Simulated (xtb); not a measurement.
**GeNH2F (SMILES [NH2][Ge][F]): a chain of runs**

Aim: a geometry optimisation (singlet GeNH2F, GFN1-xTB), then a geometry optimisation (doublet C2H3Sn, GFN1-xTB), then a geometry optimisation (doublet C2H5FGeNSn, GFN1-xTB) of FGeH2N and its partners. 

The results are computed with xtb 6.7.1.

### Step 1. The molecule

GeNH2F: 5 atoms, total charge 0, spin state singlet. As SMILES, `[NH2][Ge][F]`. The coordinates come from a PBE0-D4/def2-TZVP relaxation. This is one conformer, not always the lowest. The run starts from this shape.

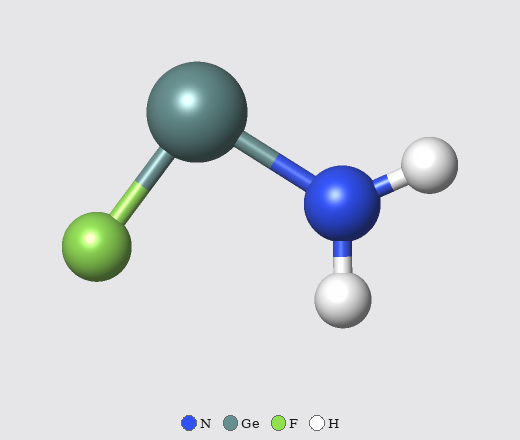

Viewed from a chosen angle; nitrogen blue, germanium teal, fluorine green, hydrogen white.

### Step 2. A geometry optimisation at GFN1-xTB (run 1)

The input, .CHRG:

```
0
```

The input, .UHF:

```
0
```

The input, start.xyz:

```xyz
5

N     -0.47770     0.34760    -0.20470
Ge     0.43410    -0.30520     1.21720
F      1.59830    -1.20390     0.23550
H     -1.28010     0.95260    -0.13060
H     -0.22450     0.13530    -1.15870
```

On the command line:

```
$ xtb --gfn 1 --opt tight -P 1 -- start.xyz | tee run.log
```

Log:

```text
* xtb version 6.7.1
   ID    Z sym.   atoms
    1    7 N      1
    2   32 Ge     2
    3    9 F      3
    4    1 H      4, 5

           -------------------------------------------------
          |                Calculation Setup                |
           -------------------------------------------------

          program call               : xtb --gfn 1 --opt tight -P 1 -- start.xyz
          coordinate file            : start.xyz
          omp threads                :                     1

           -------------------------------------------------
          |                 G F N 1 - x T B                 |
           -------------------------------------------------

      * Hamiltonian:
        H0-scaling (s, p, d)           1.850000    2.250000    2.000000
        zeta-weighting                 0.000000
      * Dispersion:
        s8                             2.400000
        a1                             0.630000
        a2                             5.000000
        s9                             0.000000
      * Repulsion:
        kExp                           1.500000
        rExp                           1.000000
      * Coulomb:
        alpha                          2.000000
        third order                    atomic
        anisotropic                    false
      * Halogen bond correction:
        rad-scale                      1.300000
        damping                        0.440000

          ...................................................
          :                      SETUP                      :
          :.................................................:
          :  # basis functions                  22          :
          :  # atomic orbitals                  21          :
          :  # shells                           11          :
          :  # electrons                        18          :
          :  # halogen bonds                     0          :
          :  max. iterations                   250          :
          :  Hamiltonian                  GFN1-xTB          :
          :  restarted?                      false          :
          :  GBSA solvation                  false          :
          :  PC potential                    false          :
          :  electronic temp.          300.0000000     K    :
          :  accuracy                    1.0000000          :
          :  -> integral cutoff          0.2500000E+02      :
          :  -> integral neglect         0.1000000E-07      :
          :  -> SCF convergence          0.1000000E-05 Eh   :
          :  -> wf. convergence          0.2000000E-04 e    :
          :  Broyden damping             0.4000000          :
          :  net charge                          0          :
          :  unpaired electrons                  0          :
          ...................................................

 iter      E             dE          RMSdq      gap      omega  full diag
   1    -11.0877868 -0.110878E+02  0.482E+00    2.91       0.0  T
   2    -11.1251211 -0.373343E-01  0.429E+00    3.59       1.0  T
   3    -11.1515694 -0.264484E-01  0.235E+00    3.54       1.0  T
[... 6 lines of this table left out ...]
  10    -11.1518661 -0.472546E-10  0.110E-05    3.45    4062.3  T

   *** convergence criteria satisfied after 10 iterations ***

         #    Occupation            Energy/Eh            Energy/eV
      -------------------------------------------------------------
         1        2.0000           -0.7542386             -20.5239
       ...           ...                  ...                  ...
         3        2.0000           -0.5493299             -14.9480
         4        2.0000           -0.5369429             -14.6110
         5        2.0000           -0.4822047             -13.1215
[... 8 lines of this table left out ...]
        14                         -0.1130510              -3.0763
       ...                                ...                  ...
        21                          0.5255541              14.3011
      -------------------------------------------------------------
                  HL-Gap            0.1269179 Eh            3.4536 eV
             Fermi-level           -0.3335972 Eh           -9.0776 eV

 SCC (total)                   0 d,  0 h,  0 min,  0.002 sec
 SCC setup                      ...        0 min,  0.000 sec (  1.899%)
 Dispersion                     ...        0 min,  0.000 sec (  0.950%)
 classical contributions        ...        0 min,  0.000 sec (  0.557%)
 integral evaluation            ...        0 min,  0.001 sec ( 24.500%)
 iterations                     ...        0 min,  0.001 sec ( 34.433%)
 molecular gradient             ...        0 min,  0.001 sec ( 33.870%)
 printout                       ...        0 min,  0.000 sec (  3.610%)

[... 3 lines left out ...]
         :: total energy             -11.104411245000 Eh    ::
[... 38 lines left out ...]
          :   energy convergence         0.1000000E-05 Eh   :
          :   grad. convergence          0.8000000E-03 Eh/α :
[... 26 lines left out ...]
 * total energy  :   -11.1044112 Eh     change       -0.8526513E-13 Eh
[... 18 lines left out ...]
 * total energy  :   -11.1047323 Eh     change       -0.3210323E-03 Eh
[... 18 lines left out ...]
 * total energy  :   -11.1048099 Eh     change       -0.7761431E-04 Eh
[... 18 lines left out ...]
 * total energy  :   -11.1048685 Eh     change       -0.5861115E-04 Eh
[... 18 lines left out ...]
 * total energy  :   -11.1048742 Eh     change       -0.5700691E-05 Eh
[... 17 lines left out ...]
 * total energy  :   -11.1048749 Eh     change       -0.7313942E-06 Eh
[... 4 lines left out ...]
   *** GEOMETRY OPTIMIZATION CONVERGED AFTER 6 ITERATIONS ***
[... 2 lines left out ...]
 total energy gain   :        -0.0004637 Eh       -0.2910 kcal/mol
[... 15 lines left out ...]
 final structure:
[... 25 lines left out ...]
          |                Final Singlepoint                |
[... 19 lines left out ...]
          :  -> SCF convergence          0.1000000E-05 Eh   :
          :  -> wf. convergence          0.2000000E-04 e    :
[... 5 lines left out ...]
 iter      E             dE          RMSdq      gap      omega  full diag
   1    -11.1546707 -0.111547E+02  0.535E-08    3.48       0.0  T
   2    -11.1546707 -0.124345E-13  0.287E-08    3.48  100000.0  T
   3    -11.1546707 -0.177636E-13  0.118E-08    3.48  100000.0  T

   *** convergence criteria satisfied after 3 iterations ***

         #    Occupation            Energy/Eh            Energy/eV
      -------------------------------------------------------------
         1        2.0000           -0.7490217             -20.3819
       ...           ...                  ...                  ...
         3        2.0000           -0.5488457             -14.9349
         4        2.0000           -0.5366681             -14.6035
         5        2.0000           -0.4785493             -13.0220
[... 8 lines of this table left out ...]
        14                         -0.1130502              -3.0763
       ...                                ...                  ...
        21                          0.5543583              15.0849
      -------------------------------------------------------------
                  HL-Gap            0.1278860 Eh            3.4800 eV
             Fermi-level           -0.3350630 Eh           -9.1175 eV

 SCC (total)                   0 d,  0 h,  0 min,  0.002 sec
 SCC setup                      ...        0 min,  0.000 sec (  1.921%)
 Dispersion                     ...        0 min,  0.000 sec (  0.804%)
 classical contributions        ...        0 min,  0.000 sec (  0.240%)
 integral evaluation            ...        0 min,  0.001 sec ( 33.494%)
 iterations                     ...        0 min,  0.000 sec ( 11.241%)
 molecular gradient             ...        0 min,  0.001 sec ( 49.066%)
 printout                       ...        0 min,  0.000 sec (  2.899%)

         :::::::::::::::::::::::::::::::::::::::::::::::::::::
         ::                     SUMMARY                     ::
         :::::::::::::::::::::::::::::::::::::::::::::::::::::
         :: total energy             -11.104874934813 Eh    ::
         :: gradient norm              0.000259532285 Eh/a0 ::
         :: HOMO-LUMO gap              3.479954578866 eV    ::
         ::.................................................::
         :: SCC energy               -11.154670732652 Eh    ::
         :: -> electrostatic           0.052562856052 Eh    ::
         :: repulsion energy           0.050771900847 Eh    ::
         :: dispersion energy         -0.000976103008 Eh    ::
         :: halogen bond corr.         0.000000000000 Eh    ::
         :: add. restraining           0.000000000000 Eh    ::
         :: total charge              -0.000000000000 e     ::
         :::::::::::::::::::::::::::::::::::::::::::::::::::::

           -------------------------------------------------
          |                Property Printout                |
           -------------------------------------------------

    * Orbital Energies and Occupations

         #    Occupation            Energy/Eh            Energy/eV
      -------------------------------------------------------------
         1        2.0000           -0.7490217             -20.3819
         2        2.0000           -0.7272261             -19.7888
         3        2.0000           -0.5488457             -14.9349
[... 17 lines of this table left out ...]
        21                          0.5543583              15.0849
      -------------------------------------------------------------
                  HL-Gap            0.1278860 Eh            3.4800 eV
             Fermi-level           -0.3350630 Eh           -9.1175 eV

  Mulliken/CM5 charges         n(s)   n(p)   n(d)
     1N    -0.49756 -0.94157   1.483  4.015  0.000
     2Ge    0.47791  0.54169   1.743  1.539  0.240
     3F    -0.37866 -0.38526   1.851  5.528  0.000
     4H     0.18816  0.38122   0.812  0.000  0.000
     5H     0.21014  0.40391   0.790  0.000  0.000

Wiberg/Mayer (AO) data.
largest (>0.10) Wiberg bond orders for each atom

 ---------------------------------------------------------------------------
     #   Z sym  total        # sym  WBO       # sym  WBO       # sym  WBO
 ---------------------------------------------------------------------------
     1   7 N    3.235 --     2 Ge   1.332     4 H    0.945     5 H    0.928
     2  32 Ge   2.409 --     1 N    1.332     3 F    1.038
     3   9 F    1.080 --     2 Ge   1.038
     4   1 H    0.972 --     1 N    0.945
     5   1 H    0.964 --     1 N    0.928
 ---------------------------------------------------------------------------

Topologies differ in total number of bonds
Writing topology from bond orders to xtbtopo.mol

 dipole moment from electron density (au)
     X       Y       Z
  -1.0872   0.8151  -0.1144  total (Debye):    3.466

           -------------------------------------------------
          |                Geometry Summary                 |
           -------------------------------------------------

      molecular mass/u    :      107.6485380
   center of mass at/Å    :        0.4868692      -0.3539507       0.8329704
  moments of inertia/u·Å² :        0.3922142E+02   0.6169174E+02   0.1009132E+03
rotational constants/cm⁻¹ :        0.4298068E+00   0.2732559E+00   0.1670509E+00

 * 3 selected distances

     #   Z          #   Z                                           value/Å
     1   7 N        2  32 Ge                                      1.8011498 (max)
     1   7 N        4   1 H                                       1.0007130 (min)
     1   7 N        5   1 H                                       1.0027386

 * 2 distinct bonds (by element types)

   Z      Z             #   av. dist./Å        max./Å        min./Å
   1 H    7 N           2     1.0017258     1.0027386     1.0007130
   7 N   32 Ge          1     1.8011498     1.8011498     1.8011498

optimized geometry written to: xtbopt.xyz

           -------------------------------------------------
          | TOTAL ENERGY              -11.104874934813 Eh   |
          | GRADIENT NORM               0.000259532285 Eh/α |
          | HOMO-LUMO GAP               3.479954578866 eV   |
           -------------------------------------------------

------------------------------------------------------------------------
------------------------------------------------------------------------
 total:
 * wall-time:     0 d,  0 h,  0 min,  0.019 sec
 *  cpu-time:     0 d,  0 h,  0 min,  0.019 sec
 * ratio c/w:     1.000 speedup
 SCF:
 * wall-time:     0 d,  0 h,  0 min,  0.002 sec
 *  cpu-time:     0 d,  0 h,  0 min,  0.002 sec
 * ratio c/w:     0.999 speedup
 ANC optimizer:
 * wall-time:     0 d,  0 h,  0 min,  0.013 sec
 *  cpu-time:     0 d,  0 h,  0 min,  0.013 sec
 * ratio c/w:     1.000 speedup
```

Standard error:

```text
normal termination of xtb
```

Run time: 0.042 s. Hardware: 1 thread of Intel Xeon 6975P-C (Granite Rapids), shared host.

Steps, from the record of the run:

```
step  energy from the first frame kept (eV)
   0                                 0.0000
   1                                -0.0087
   2                                -0.0108
   3                                -0.0124
   4                                -0.0126
   5                                -0.0126
```

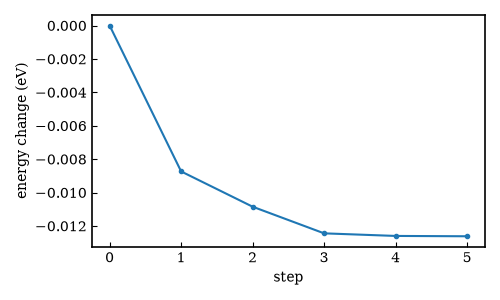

Energy along the run.

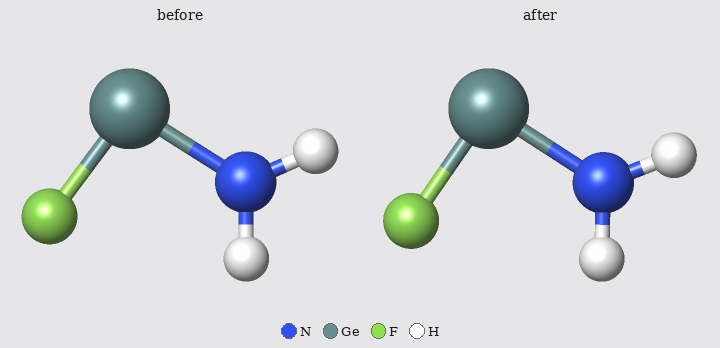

Before and after, at one scale.

After the run. Bond lengths: N1–Ge2 1.801 Å, Ge2–F3 1.799 Å, N1–H4 1.001 Å, N1–H5 1.003 Å. Angles: N1–Ge2–F3 91.9°, Ge2–N1–H4 125.9°, Ge2–N1–H5 121.7°, H4–N1–H5 112.4°.

(Part 1 of 3 ends here.)
